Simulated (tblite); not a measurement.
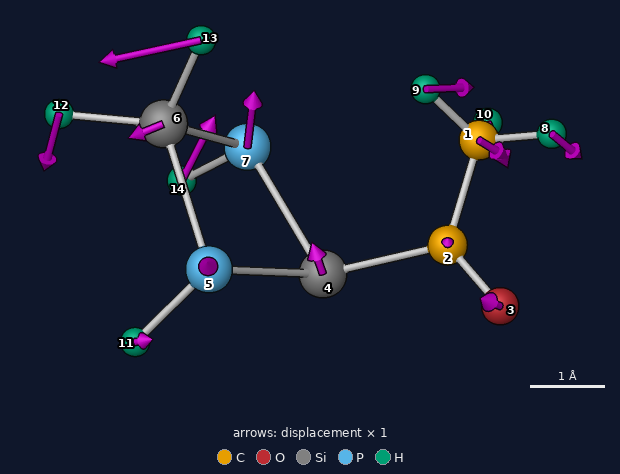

A relaxation of C2H7OP2Si2 (multiplicity 2). The starting structure is drawn; purple arrows show the displacements, at their true length. The two geometries are superimposed by the best rigid fit.

A ball-and-stick model, seen at a tilt.

Computed with tblite, GFN2-xTB geometry optimisation, gas phase. 

Q: What did the optimiser do to the structure, and how much energy did it gain?

A: After 165 geometry steps the energy has fallen by 1.070 eV. H13 moves most after the best rigid fit: 1.46 Å. By element the largest moves are H 1.46 Å, P 0.98 Å, C 0.59 Å, Si 0.54 Å, O 0.50 Å. Among the contacts that change: C2–Si4 1.853 → 1.937 Å, P5–Si6 2.184 → 2.267 Å, P7–H14 1.459 → 1.380 Å, P5–H11 1.455 → 1.385 Å. Among the angles between lasting bonds that change: Si6–P5–H11 111.0° → 97.7°, Si4–P7–H14 110.1° → 97.3°, Si6–P7–H14 109.4° → 97.4°. Among other motions, torsion angles change about C2–Si4 by about 35°. Cost: 1.6 s on 1 thread of Arm Neoverse V1 (shared host).
